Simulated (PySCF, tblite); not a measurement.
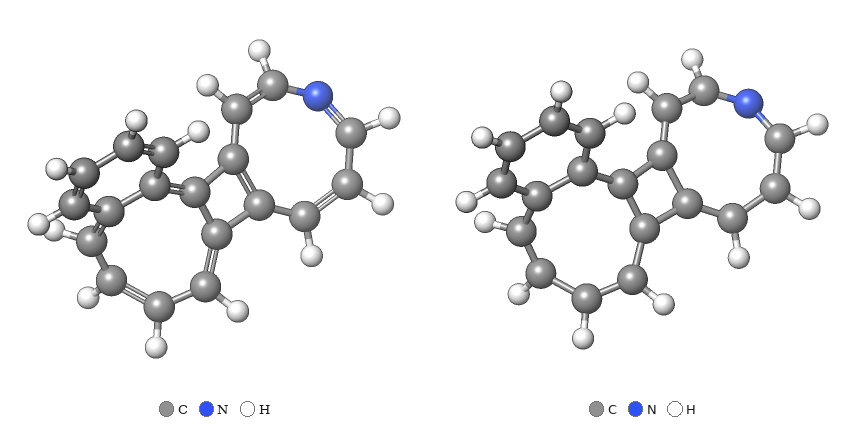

Two views of one molecule.

Computed geometry: GFN2-xTB optimisation.

Which formula does it have?

C19H13N, 33 atoms: 19 carbon, 13 hydrogen and 1 nitrogen.

Write the SMILES.

c1ccc2c(c1)ccccc1c3cccnccc3c21

More results for the same structure follow; atom numbers are the same in all pictures, views and colours differ.

Shape

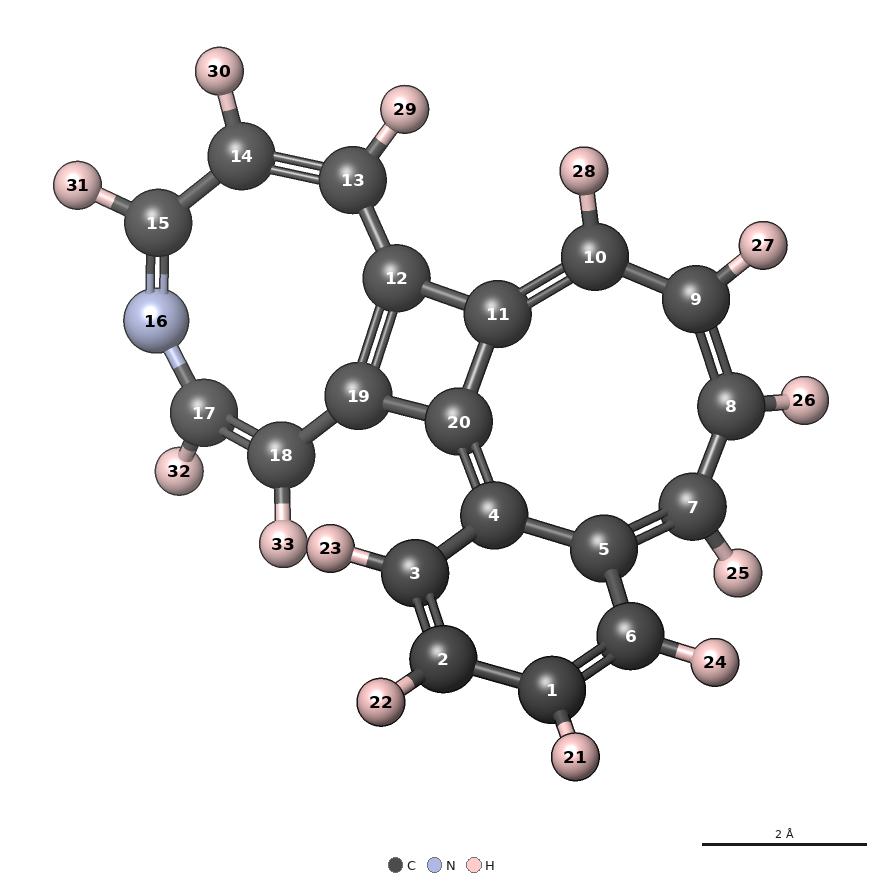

Give the bond lengths. Leave out bonds to hydrogen.

```csv
bond,length (Å),order
C1–C2,1.385,aromatic
C1–C6,1.383,aromatic
C2–C3,1.381,aromatic
C3–C4,1.397,aromatic
C4–C5,1.403,aromatic
C4–C20,1.444,aromatic
C5–C6,1.392,aromatic
C5–C7,1.472,aromatic
C7–C8,1.332,aromatic
C8–C9,1.454,aromatic
C9–C10,1.340,aromatic
C10–C11,1.429,aromatic
C11–C12,1.440,aromatic
C11–C20,1.407,aromatic
C12–C13,1.347,aromatic
C12–C19,1.513,aromatic
C13–C14,1.423,aromatic
C14–C15,1.365,aromatic
C15–N16,1.335,aromatic
N16–C17,1.273,aromatic
C17–C18,1.436,aromatic
C18–C19,1.345,aromatic
C19–C20,1.441,aromatic
```

Dipole moment

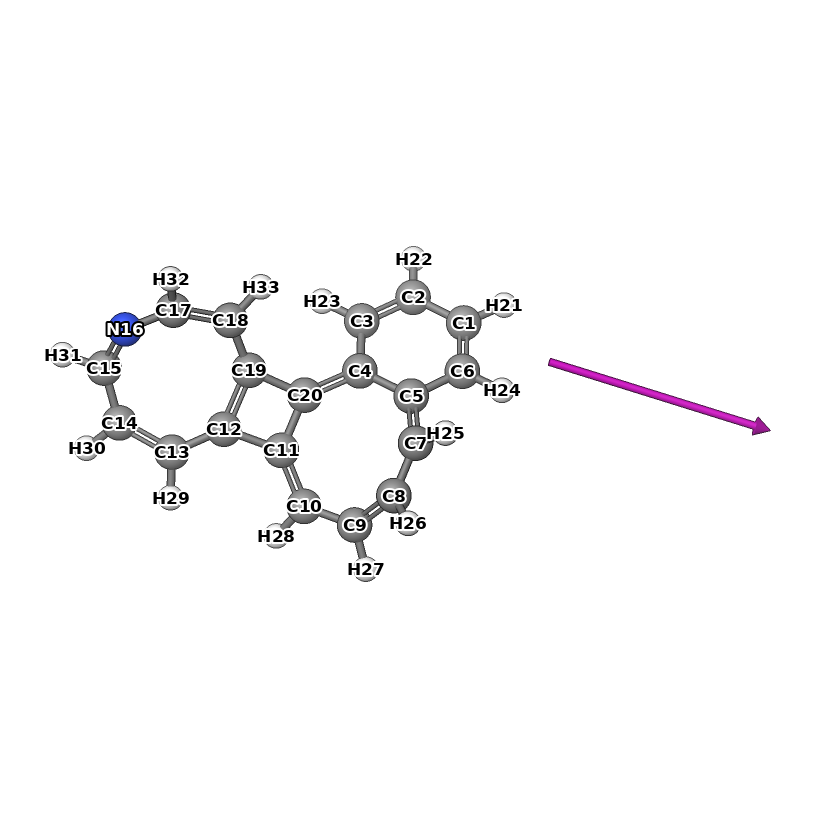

The arrow beside the molecule shows the direction of the dipole moment, from the negative to the positive end (its length means nothing). Level of theory: KT3/pcSseg-1, gas phase (PySCF 2.14.0).

How large is the dipole moment?

3.19 D; it points from the side of H31 to the side of H24 (the outermost atoms at the two ends).

Charges

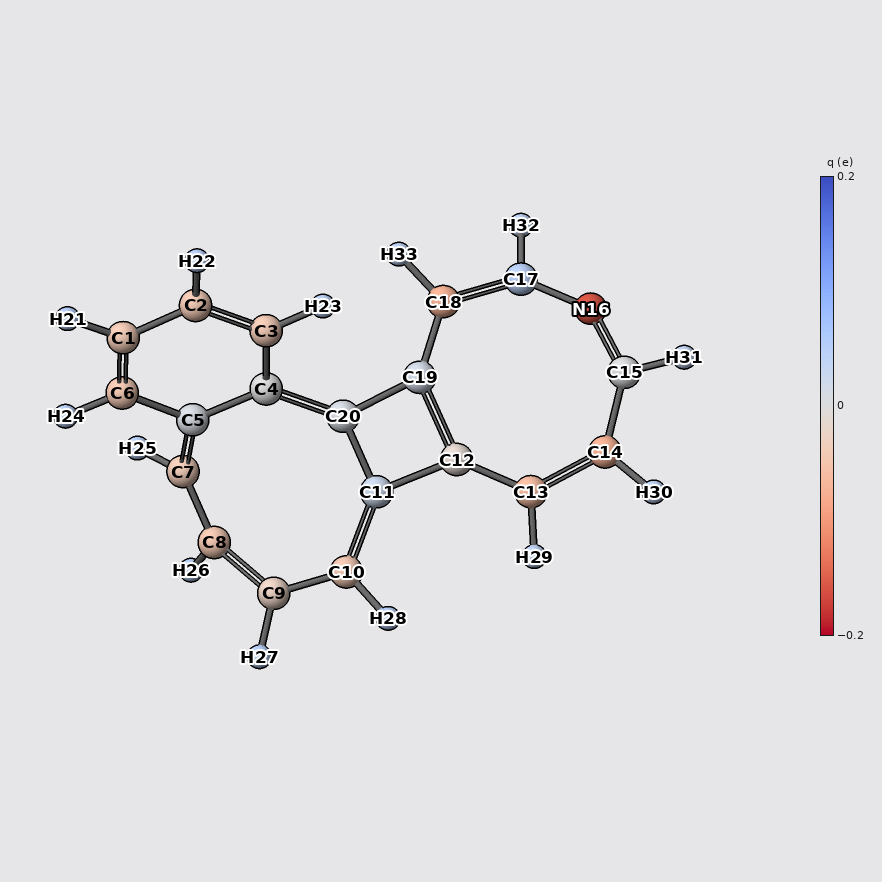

Atoms are coloured by their Hirshfeld charges. Properties computed with CAM-B3LYP/6-31G*, gas phase (PySCF 2.14.0).

Which atom carries the highest charge (most positive or least negative)?

C17, H21, H22, H26, H27, H28 (0.05 e).

And the lowest?

N16 (−0.16 e).

Give the Hirshfeld charges atom by atom.

```json
{"atom": "C1", "value (e)": "−0.04"}
{"atom": "C2", "value (e)": "−0.04"}
{"atom": "C3", "value (e)": "−0.04"}
{"atom": "C4", "value (e)": "0.00"}
{"atom": "C5", "value (e)": "0.01"}
{"atom": "C6", "value (e)": "−0.04"}
{"atom": "C7", "value (e)": "−0.04"}
{"atom": "C8", "value (e)": "−0.04"}
{"atom": "C9", "value (e)": "−0.02"}
{"atom": "C10", "value (e)": "−0.04"}
{"atom": "C11", "value (e)": "0.02"}
{"atom": "C12", "value (e)": "−0.01"}
{"atom": "C13", "value (e)": "−0.06"}
{"atom": "C14", "value (e)": "−0.07"}
{"atom": "C15", "value (e)": "0.00"}
{"atom": "N16", "value (e)": "−0.16"}
{"atom": "C17", "value (e)": "0.05"}
{"atom": "C18", "value (e)": "−0.07"}
{"atom": "C19", "value (e)": "0.01"}
{"atom": "C20", "value (e)": "0.01"}
{"atom": "H21", "value (e)": "0.05"}
{"atom": "H22", "value (e)": "0.05"}
{"atom": "H23", "value (e)": "0.04"}
{"atom": "H24", "value (e)": "0.04"}
{"atom": "H25", "value (e)": "0.04"}
{"atom": "H26", "value (e)": "0.05"}
{"atom": "H27", "value (e)": "0.05"}
{"atom": "H28", "value (e)": "0.05"}
{"atom": "H29", "value (e)": "0.04"}
{"atom": "H30", "value (e)": "0.04"}
{"atom": "H31", "value (e)": "0.04"}
{"atom": "H32", "value (e)": "0.04"}
{"atom": "H33", "value (e)": "0.04"}
```

NMR shielding

The questions are on isotropic NMR shieldings of the H atoms. Properties computed with GIAO KT3/pcSseg-1 NMR shielding, non-relativistic, gas phase (PySCF 2.14.0).

Give the isotropic NMR shieldings of the H atoms atom by atom.

```tsv
atom	σ (ppm)
H21	24.62
H22	24.63
H23	24.83
H24	24.90
H25	25.38
H26	25.91
H27	25.61
H28	25.40
H29	25.71
H30	26.56
H31	24.22
H32	23.82
H33	25.51
```

Run times (inputs of 33 atoms), wall time, on one thread of Arm Neoverse N1: KT3/pcSseg-1 NMR shielding in PySCF, 73 s. The hosts were shared with other jobs.
